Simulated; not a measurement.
**Run report: C2H6O, molecular dynamics (part 1 of 3)**

The run: molecular dynamics of C2H6O. Method and program: UKS B3LYP-D4/STO-3G.

It belongs to a series of runs on one base structure; here: dynamics from the start. Figures and captions count atoms from 1; the log counts them from 0 in places.

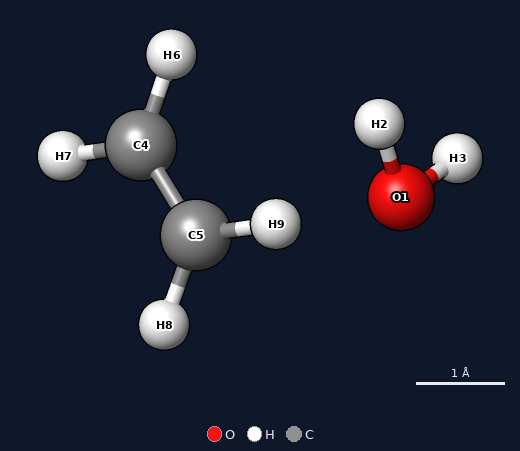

**Figure 1.** The input geometry (ball-and-stick view, seen at a tilt; atoms are numbered from 1 in the order of the input). Bond lengths as drawn: C–C 1.33 Å, C–H 1.10 to 1.12 Å and H–O 1.03 Å.

The input:
```yaml
crystal:
  periodic: [false, false, false]
  atoms:
    - { symbol: O, position_ang: [0.560664, 0.180144, -2.07209] }
    - { symbol: H, position_ang: [-0.277845, 0.727779, -2.290726] }
    - { symbol: H, position_ang: [0.199467, -0.742449, -2.335148] }
    - { symbol: C, position_ang: [-0.653539, -0.126516, 1.437105] }
    - { symbol: C, position_ang: [0.496469, 0.073588, 0.793274] }
    - { symbol: H, position_ang: [-1.604879, -0.251787, 0.904405] }
    - { symbol: H, position_ang: [-0.718933, -0.179537, 2.531142] }
    - { symbol: H, position_ang: [1.434189, 0.19147, 1.352736] }
    - { symbol: H, position_ang: [0.564408, 0.127407, -0.320798] }
magnetization:
  spin_polarized: true
basis:
  gaussian: { orbitals: STO-3G }
hamiltonian:
  xc: b3lyp
  dispersion: d4
md:
  timestep: 0.5
  n_steps: 100
  ensemble: nvt_langevin
  temperature: 3000.0
  initial_velocities: maxwell_boltzmann
  seed: 802604
  friction: 0.001
```

Launch command:
```bash
dft run input.yaml --threads 1 --pin off --max-ram 2048MiB --backend cpu --events-out ev --progress --plain --runs-dir out
```

The program's output:
```
Engine: dft, aarch64-unknown-linux-gnu
Functional definition: B3LYP
  parameter a0 = 0.2
  parameter ax = 0.72
  parameter ac = 0.81
  exchange = (1 - a0 - ax)*slater_x + ax*b88_x + a0*exact_x
  correlation = (1 - ac)*vwn_rpa_c + ac*lyp_c
299 factors; integrals over basis functions are off by at most 1.6e-5 eV
mean field evaluation 1: about -4161.5093 eV, gradient 9.5e0 eV
mean field evaluation 2: about -4161.6463 eV, gradient 9.0e0 eV
mean field evaluation 4: about -4162.1346 eV, gradient 9.1e-1 eV
mean field evaluation 8: about -4162.0738 eV, gradient 9.9e-4 eV
mean field -4162.07378889 eV, -152.9533905868 hartree, gradient 5.9e-6 eV, S^2 0.000000; 0 other end points of the search recorded, 0 dependent functions left out
the calculation of the forces begins
reference -4162.07396622 eV, -152.9533971033 hartree; 13, 13 occupied and 8, 8 virtual orbitals, 299 factors
md step     0: t =     0.00 fs  T =  2666.7 K  F+E_penalty+E_count = -4162.20769698 eV  E_kin = 3.102240 eV  (23 SCF iters)
these checks for a lower state are left out or cut short: starts, cluster_reference, orbital_swaps, neighbouring_geometries, increment
299 factors; integrals over basis functions are off by at most 1.8e-5 eV
mean field evaluation 16: about -4161.9772 eV, gradient 7.5e-5 eV
mean field -4161.97719295 eV, -152.9498407515 hartree, gradient 1.1e-5 eV, S^2 0.000000; 0 other end points of the search recorded, 0 dependent functions left out
the calculation of the forces begins
reference -4161.97736942 eV, -152.9498472365 hartree; 13, 13 occupied and 8, 8 virtual orbitals, 299 factors
md step     1: t =     0.50 fs  T =  2587.1 K  F+E_penalty+E_count = -4162.11138688 eV  E_kin = 3.009657 eV  (27 SCF iters, 3 dispersion substeps)
[... from here on the SCF iterations and repeated set-up lines of each step are left out, up to the last step ...]
md step     2: t =     1.00 fs  T =  2424.6 K  F+E_penalty+E_count = -4161.87584356 eV  E_kin = 2.820585 eV  (28 SCF iters, 3 dispersion substeps)
md step     3: t =     1.50 fs  T =  2241.4 K  F+E_penalty+E_count = -4161.59651729 eV  E_kin = 2.607545 eV  (28 SCF iters, 3 dispersion substeps)
md step     4: t =     2.00 fs  T =  2048.3 K  F+E_penalty+E_count = -4161.35788272 eV  E_kin = 2.382827 eV  (27 SCF iters, 3 dispersion substeps)
md step     5: t =     2.50 fs  T =  1929.3 K  F+E_penalty+E_count = -4161.20392528 eV  E_kin = 2.244408 eV  (28 SCF iters, 3 dispersion substeps)
md step     6: t =     3.00 fs  T =  1934.7 K  F+E_penalty+E_count = -4161.13361208 eV  E_kin = 2.250767 eV  (27 SCF iters, 3 dispersion substeps)
md step     7: t =     3.50 fs  T =  1991.9 K  F+E_penalty+E_count = -4161.12550547 eV  E_kin = 2.317270 eV  (28 SCF iters, 3 dispersion substeps)
md step     8: t =     4.00 fs  T =  1981.0 K  F+E_penalty+E_count = -4161.14847874 eV  E_kin = 2.304621 eV  (28 SCF iters, 3 dispersion substeps)
md step     9: t =     4.50 fs  T =  1977.7 K  F+E_penalty+E_count = -4161.18099562 eV  E_kin = 2.300687 eV  (28 SCF iters, 3 dispersion substeps)
md step    10: t =     5.00 fs  T =  2041.9 K  F+E_penalty+E_count = -4161.21100750 eV  E_kin = 2.375370 eV  (27 SCF iters, 3 dispersion substeps)
md step    11: t =     5.50 fs  T =  2042.0 K  F+E_penalty+E_count = -4161.21588798 eV  E_kin = 2.375518 eV  (27 SCF iters, 3 dispersion substeps)
md step    12: t =     6.00 fs  T =  2024.1 K  F+E_penalty+E_count = -4161.16274515 eV  E_kin = 2.354754 eV  (27 SCF iters, 3 dispersion substeps)
md step    13: t =     6.50 fs  T =  1943.2 K  F+E_penalty+E_count = -4161.03209227 eV  E_kin = 2.260619 eV  (28 SCF iters, 3 dispersion substeps)
md step    14: t =     7.00 fs  T =  1839.7 K  F+E_penalty+E_count = -4160.87314408 eV  E_kin = 2.140162 eV  (28 SCF iters, 3 dispersion substeps)
md step    15: t =     7.50 fs  T =  1820.5 K  F+E_penalty+E_count = -4160.80210141 eV  E_kin = 2.117911 eV  (28 SCF iters, 3 dispersion substeps)
md step    16: t =     8.00 fs  T =  1893.6 K  F+E_penalty+E_count = -4160.88984005 eV  E_kin = 2.202844 eV  (24 SCF iters, 3 dispersion substeps)
md step    17: t =     8.50 fs  T =  2063.9 K  F+E_penalty+E_count = -4161.08754420 eV  E_kin = 2.401057 eV  (28 SCF iters, 3 dispersion substeps)
md step    18: t =     9.00 fs  T =  2249.0 K  F+E_penalty+E_count = -4161.27598181 eV  E_kin = 2.616410 eV  (27 SCF iters, 3 dispersion substeps)
md step    19: t =     9.50 fs  T =  2338.2 K  F+E_penalty+E_count = -4161.35612663 eV  E_kin = 2.720093 eV  (27 SCF iters, 3 dispersion substeps)
md step    20: t =    10.00 fs  T =  2322.6 K  F+E_penalty+E_count = -4161.31357080 eV  E_kin = 2.702005 eV  (28 SCF iters, 3 dispersion substeps)
md step    21: t =    10.50 fs  T =  2193.6 K  F+E_penalty+E_count = -4161.20550975 eV  E_kin = 2.551952 eV  (27 SCF iters, 3 dispersion substeps)
md step    22: t =    11.00 fs  T =  2126.0 K  F+E_penalty+E_count = -4161.10319175 eV  E_kin = 2.473289 eV  (27 SCF iters, 3 dispersion substeps)
md step    23: t =    11.50 fs  T =  2078.5 K  F+E_penalty+E_count = -4161.04979615 eV  E_kin = 2.417952 eV  (28 SCF iters, 3 dispersion substeps)
md step    24: t =    12.00 fs  T =  2119.2 K  F+E_penalty+E_count = -4161.05457431 eV  E_kin = 2.465374 eV  (28 SCF iters, 3 dispersion substeps)
md step    25: t =    12.50 fs  T =  2171.3 K  F+E_penalty+E_count = -4161.09660040 eV  E_kin = 2.525927 eV  (28 SCF iters, 3 dispersion substeps)
md step    26: t =    13.00 fs  T =  2251.0 K  F+E_penalty+E_count = -4161.14912928 eV  E_kin = 2.618721 eV  (28 SCF iters, 3 dispersion substeps)
md step    27: t =    13.50 fs  T =  2259.8 K  F+E_penalty+E_count = -4161.19176967 eV  E_kin = 2.628931 eV  (27 SCF iters, 3 dispersion substeps)
md step    28: t =    14.00 fs  T =  2290.3 K  F+E_penalty+E_count = -4161.21222200 eV  E_kin = 2.664419 eV  (28 SCF iters, 3 dispersion substeps)
md step    29: t =    14.50 fs  T =  2205.8 K  F+E_penalty+E_count = -4161.19680273 eV  E_kin = 2.566093 eV  (28 SCF iters, 3 dispersion substeps)
md step    30: t =    15.00 fs  T =  2138.0 K  F+E_penalty+E_count = -4161.12684900 eV  E_kin = 2.487201 eV  (28 SCF iters, 3 dispersion substeps)
md step    31: t =    15.50 fs  T =  2057.0 K  F+E_penalty+E_count = -4161.00598563 eV  E_kin = 2.393010 eV  (28 SCF iters, 3 dispersion substeps)
md step    32: t =    16.00 fs  T =  2016.4 K  F+E_penalty+E_count = -4160.89039467 eV  E_kin = 2.345776 eV  (26 SCF iters, 3 dispersion substeps)
md step    33: t =    16.50 fs  T =  1989.0 K  F+E_penalty+E_count = -4160.87868557 eV  E_kin = 2.313858 eV  (27 SCF iters, 3 dispersion substeps)
md step    34: t =    17.00 fs  T =  2106.8 K  F+E_penalty+E_count = -4161.02004858 eV  E_kin = 2.450878 eV  (24 SCF iters, 3 dispersion substeps)
md step    35: t =    17.50 fs  T =  2335.8 K  F+E_penalty+E_count = -4161.24625220 eV  E_kin = 2.717342 eV  (26 SCF iters, 3 dispersion substeps)
md step    36: t =    18.00 fs  T =  2491.0 K  F+E_penalty+E_count = -4161.41001087 eV  E_kin = 2.897832 eV  (26 SCF iters, 3 dispersion substeps)
md step    37: t =    18.50 fs  T =  2508.9 K  F+E_penalty+E_count = -4161.39683765 eV  E_kin = 2.918681 eV  (27 SCF iters, 3 dispersion substeps)
md step    38: t =    19.00 fs  T =  2424.7 K  F+E_penalty+E_count = -4161.22114560 eV  E_kin = 2.820751 eV  (26 SCF iters, 3 dispersion substeps)
md step    39: t =    19.50 fs  T =  2226.4 K  F+E_penalty+E_count = -4160.99994995 eV  E_kin = 2.590077 eV  (27 SCF iters, 3 dispersion substeps)
md step    40: t =    20.00 fs  T =  2050.4 K  F+E_penalty+E_count = -4160.85000084 eV  E_kin = 2.385327 eV  (27 SCF iters, 3 dispersion substeps)
md step    41: t =    20.50 fs  T =  2011.8 K  F+E_penalty+E_count = -4160.80522124 eV  E_kin = 2.340395 eV  (28 SCF iters, 3 dispersion substeps)
md step    42: t =    21.00 fs  T =  2037.3 K  F+E_penalty+E_count = -4160.82707446 eV  E_kin = 2.370049 eV  (27 SCF iters, 3 dispersion substeps)
md step    43: t =    21.50 fs  T =  2005.3 K  F+E_penalty+E_count = -4160.87982410 eV  E_kin = 2.332889 eV  (28 SCF iters, 3 dispersion substeps)
md step    44: t =    22.00 fs  T =  2139.6 K  F+E_penalty+E_count = -4160.94763714 eV  E_kin = 2.489086 eV  (27 SCF iters, 3 dispersion substeps)
md step    45: t =    22.50 fs  T =  2213.6 K  F+E_penalty+E_count = -4161.01490273 eV  E_kin = 2.575227 eV  (28 SCF iters, 3 dispersion substeps)
md step    46: t =    23.00 fs  T =  2226.0 K  F+E_penalty+E_count = -4161.07543234 eV  E_kin = 2.589635 eV  (28 SCF iters, 3 dispersion substeps)
md step    47: t =    23.50 fs  T =  2243.6 K  F+E_penalty+E_count = -4161.12648855 eV  E_kin = 2.610028 eV  (28 SCF iters, 3 dispersion substeps)
md step    48: t =    24.00 fs  T =  2262.9 K  F+E_penalty+E_count = -4161.15575936 eV  E_kin = 2.632504 eV  (28 SCF iters, 3 dispersion substeps)
md step    49: t =    24.50 fs  T =  2285.4 K  F+E_penalty+E_count = -4161.15645863 eV  E_kin = 2.658654 eV  (28 SCF iters, 3 dispersion substeps)
md step    50: t =    25.00 fs  T =  2264.1 K  F+E_penalty+E_count = -4161.13086647 eV  E_kin = 2.633930 eV  (27 SCF iters, 3 dispersion substeps)
md step    51: t =    25.50 fs  T =  2242.9 K  F+E_penalty+E_count = -4161.09713067 eV  E_kin = 2.609300 eV  (27 SCF iters, 3 dispersion substeps)
md step    52: t =    26.00 fs  T =  2223.6 K  F+E_penalty+E_count = -4161.09749748 eV  E_kin = 2.586843 eV  (24 SCF iters, 3 dispersion substeps)
md step    53: t =    26.50 fs  T =  2242.5 K  F+E_penalty+E_count = -4161.15268729 eV  E_kin = 2.608839 eV  (27 SCF iters, 3 dispersion substeps)
md step    54: t =    27.00 fs  T =  2363.4 K  F+E_penalty+E_count = -4161.24304647 eV  E_kin = 2.749493 eV  (27 SCF iters, 3 dispersion substeps)
md step    55: t =    27.50 fs  T =  2436.9 K  F+E_penalty+E_count = -4161.33506634 eV  E_kin = 2.834896 eV  (27 SCF iters, 3 dispersion substeps)
md step    56: t =    28.00 fs  T =  2507.1 K  F+E_penalty+E_count = -4161.39794599 eV  E_kin = 2.916554 eV  (27 SCF iters, 3 dispersion substeps)
md step    57: t =    28.50 fs  T =  2528.5 K  F+E_penalty+E_count = -4161.43150151 eV  E_kin = 2.941541 eV  (26 SCF iters, 3 dispersion substeps)
md step    58: t =    29.00 fs  T =  2524.6 K  F+E_penalty+E_count = -4161.45422349 eV  E_kin = 2.937003 eV  (27 SCF iters, 3 dispersion substeps)
md step    59: t =    29.50 fs  T =  2556.5 K  F+E_penalty+E_count = -4161.45674815 eV  E_kin = 2.974034 eV  (27 SCF iters, 3 dispersion substeps)
md step    60: t =    30.00 fs  T =  2502.5 K  F+E_penalty+E_count = -4161.41259062 eV  E_kin = 2.911247 eV  (28 SCF iters, 3 dispersion substeps)
md step    61: t =    30.50 fs  T =  2497.4 K  F+E_penalty+E_count = -4161.31457310 eV  E_kin = 2.905277 eV  (28 SCF iters, 3 dispersion substeps)
md step    62: t =    31.00 fs  T =  2319.1 K  F+E_penalty+E_count = -4161.18990608 eV  E_kin = 2.697900 eV  (28 SCF iters, 3 dispersion substeps)
md step    63: t =    31.50 fs  T =  2158.5 K  F+E_penalty+E_count = -4161.07495748 eV  E_kin = 2.511025 eV  (28 SCF iters, 3 dispersion substeps)
md step    64: t =    32.00 fs  T =  2080.1 K  F+E_penalty+E_count = -4160.98235177 eV  E_kin = 2.419895 eV  (28 SCF iters, 3 dispersion substeps)
md step    65: t =    32.50 fs  T =  1979.8 K  F+E_penalty+E_count = -4160.90898213 eV  E_kin = 2.303187 eV  (28 SCF iters, 3 dispersion substeps)
md step    66: t =    33.00 fs  T =  1923.2 K  F+E_penalty+E_count = -4160.85293233 eV  E_kin = 2.237322 eV  (28 SCF iters, 3 dispersion substeps)
md step    67: t =    33.50 fs  T =  1883.8 K  F+E_penalty+E_count = -4160.81881230 eV  E_kin = 2.191501 eV  (28 SCF iters, 3 dispersion substeps)
md step    68: t =    34.00 fs  T =  1883.6 K  F+E_penalty+E_count = -4160.81532545 eV  E_kin = 2.191293 eV  (28 SCF iters, 3 dispersion substeps)
md step    69: t =    34.50 fs  T =  1910.9 K  F+E_penalty+E_count = -4160.85105548 eV  E_kin = 2.223062 eV  (28 SCF iters, 3 dispersion substeps)
md step    70: t =    35.00 fs  T =  2031.6 K  F+E_penalty+E_count = -4160.94467383 eV  E_kin = 2.363430 eV  (25 SCF iters, 3 dispersion substeps)
md step    71: t =    35.50 fs  T =  2136.1 K  F+E_penalty+E_count = -4161.09210747 eV  E_kin = 2.485049 eV  (27 SCF iters, 3 dispersion substeps)
md step    72: t =    36.00 fs  T =  2279.6 K  F+E_penalty+E_count = -4161.23124709 eV  E_kin = 2.651963 eV  (26 SCF iters, 3 dispersion substeps)
md step    73: t =    36.50 fs  T =  2351.9 K  F+E_penalty+E_count = -4161.27895881 eV  E_kin = 2.736068 eV  (26 SCF iters, 3 dispersion substeps)
md step    74: t =    37.00 fs  T =  2322.3 K  F+E_penalty+E_count = -4161.19484112 eV  E_kin = 2.701621 eV  (25 SCF iters, 3 dispersion substeps)
md step    75: t =    37.50 fs  T =  2225.9 K  F+E_penalty+E_count = -4161.05869264 eV  E_kin = 2.589465 eV  (26 SCF iters, 3 dispersion substeps)
md step    76: t =    38.00 fs  T =  2132.2 K  F+E_penalty+E_count = -4161.01758854 eV  E_kin = 2.480500 eV  (26 SCF iters, 3 dispersion substeps)
md step    77: t =    38.50 fs  T =  2193.3 K  F+E_penalty+E_count = -4161.10306980 eV  E_kin = 2.551520 eV  (27 SCF iters, 3 dispersion substeps)
md step    78: t =    39.00 fs  T =  2269.5 K  F+E_penalty+E_count = -4161.21134373 eV  E_kin = 2.640190 eV  (27 SCF iters, 3 dispersion substeps)
md step    79: t =    39.50 fs  T =  2284.0 K  F+E_penalty+E_count = -4161.24044670 eV  E_kin = 2.657079 eV  (27 SCF iters, 3 dispersion substeps)
md step    80: t =    40.00 fs  T =  2234.4 K  F+E_penalty+E_count = -4161.18580927 eV  E_kin = 2.599408 eV  (27 SCF iters, 3 dispersion substeps)
md step    81: t =    40.50 fs  T =  2181.0 K  F+E_penalty+E_count = -4161.09069380 eV  E_kin = 2.537267 eV  (27 SCF iters, 3 dispersion substeps)
md step    82: t =    41.00 fs  T =  2042.3 K  F+E_penalty+E_count = -4161.00289067 eV  E_kin = 2.375837 eV  (27 SCF iters, 3 dispersion substeps)
md step    83: t =    41.50 fs  T =  1983.5 K  F+E_penalty+E_count = -4160.94197422 eV  E_kin = 2.307533 eV  (26 SCF iters, 3 dispersion substeps)
md step    84: t =    42.00 fs  T =  1921.9 K  F+E_penalty+E_count = -4160.89905230 eV  E_kin = 2.235879 eV  (28 SCF iters, 3 dispersion substeps)
md step    85: t =    42.50 fs  T =  1918.1 K  F+E_penalty+E_count = -4160.86683887 eV  E_kin = 2.231345 eV  (28 SCF iters, 3 dispersion substeps)
md step    86: t =    43.00 fs  T =  1894.2 K  F+E_penalty+E_count = -4160.84030623 eV  E_kin = 2.203580 eV  (28 SCF iters, 3 dispersion substeps)
md step    87: t =    43.50 fs  T =  1884.2 K  F+E_penalty+E_count = -4160.83568409 eV  E_kin = 2.191980 eV  (28 SCF iters, 3 dispersion substeps)
md step    88: t =    44.00 fs  T =  1923.5 K  F+E_penalty+E_count = -4160.86958763 eV  E_kin = 2.237712 eV  (28 SCF iters, 3 dispersion substeps)
md step    89: t =    44.50 fs  T =  2020.4 K  F+E_penalty+E_count = -4160.94754954 eV  E_kin = 2.350438 eV  (24 SCF iters, 3 dispersion substeps)
md step    90: t =    45.00 fs  T =  2139.5 K  F+E_penalty+E_count = -4161.06240078 eV  E_kin = 2.488972 eV  (27 SCF iters, 3 dispersion substeps)
md step    91: t =    45.50 fs  T =  2196.9 K  F+E_penalty+E_count = -4161.17431511 eV  E_kin = 2.555732 eV  (27 SCF iters, 3 dispersion substeps)
md step    92: t =    46.00 fs  T =  2193.1 K  F+E_penalty+E_count = -4161.24202468 eV  E_kin = 2.551378 eV  (27 SCF iters, 3 dispersion substeps)
md step    93: t =    46.50 fs  T =  2238.2 K  F+E_penalty+E_count = -4161.25541657 eV  E_kin = 2.603735 eV  (27 SCF iters, 3 dispersion substeps)
md step    94: t =    47.00 fs  T =  2286.0 K  F+E_penalty+E_count = -4161.26454308 eV  E_kin = 2.659387 eV  (27 SCF iters, 3 dispersion substeps)
md step    95: t =    47.50 fs  T =  2349.6 K  F+E_penalty+E_count = -4161.33113432 eV  E_kin = 2.733439 eV  (27 SCF iters, 3 dispersion substeps)
md step    96: t =    48.00 fs  T =  2440.1 K  F+E_penalty+E_count = -4161.43244083 eV  E_kin = 2.838695 eV  (27 SCF iters, 3 dispersion substeps)
md step    97: t =    48.50 fs  T =  2468.1 K  F+E_penalty+E_count = -4161.47459687 eV  E_kin = 2.871228 eV  (26 SCF iters, 3 dispersion substeps)
md step    98: t =    49.00 fs  T =  2432.1 K  F+E_penalty+E_count = -4161.40153383 eV  E_kin = 2.829397 eV  (27 SCF iters, 3 dispersion substeps)
md step    99: t =    49.50 fs  T =  2296.4 K  F+E_penalty+E_count = -4161.23912625 eV  E_kin = 2.671541 eV  (27 SCF iters, 3 dispersion substeps)
these checks for a lower state are left out or cut short: starts, cluster_reference, orbital_swaps, neighbouring_geometries, increment
301 factors; integrals over basis functions are off by at most 4.4e-5 eV
mean field -4160.93966421 eV, -152.9117122733 hartree, gradient 7.9e-6 eV, S^2 0.000000; 0 other end points of the search recorded, 0 dependent functions left out
the calculation of the forces begins
reference -4160.93985000 eV, -152.9117191012 hartree; 13, 13 occupied and 8, 8 virtual orbitals, 301 factors
301 factors; integrals over basis functions are off by at most 4.4e-5 eV
mean field -4160.93966421 eV, -152.9117122733 hartree, gradient 7.9e-6 eV, S^2 0.000000; 1 other end points of the search recorded, 0 dependent functions left out
the calculation of the forces begins
reference -4160.93985000 eV, -152.9117191012 hartree; 13, 13 occupied and 8, 8 virtual orbitals, 301 factors
md step   100: t =    50.00 fs  T =  2164.1 K  F+E_penalty+E_count = -4161.05385899 eV  E_kin = 2.517578 eV  (25 SCF iters, 3 dispersion substeps)
```

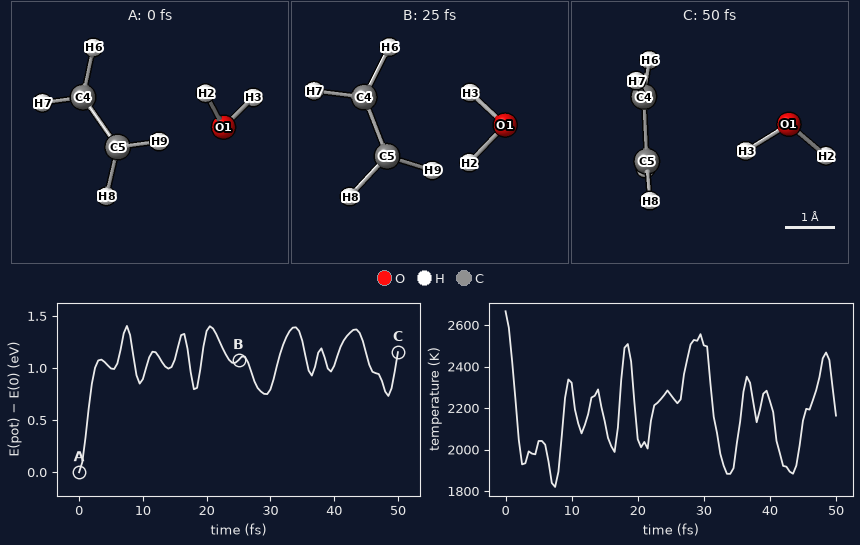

**Figure 2.** Frames of the molecular dynamics (ball-and-stick, seen at a tilt) above the curves, on which the letters mark them. The trajectory kept here has 101 frames over 50 fs. The temperature starts at 2667 K, ranges from 1821 to 2667 K and averages 2205 K over the second half. The potential energy ends 1.154 eV above its first value. After an unweighted best fit of the last frame on the first, the root-mean-square displacement is 1.45 Å, and H9 has moved furthest (2.54 Å).

The B3LYP-D4/STO-3G dynamics run behind this (9 atoms in its input) needed 2.3 min of wall time on one thread of Arm Neoverse V1, with a peak memory of 0.096 GiB. The host was shared, and the program was a development build.
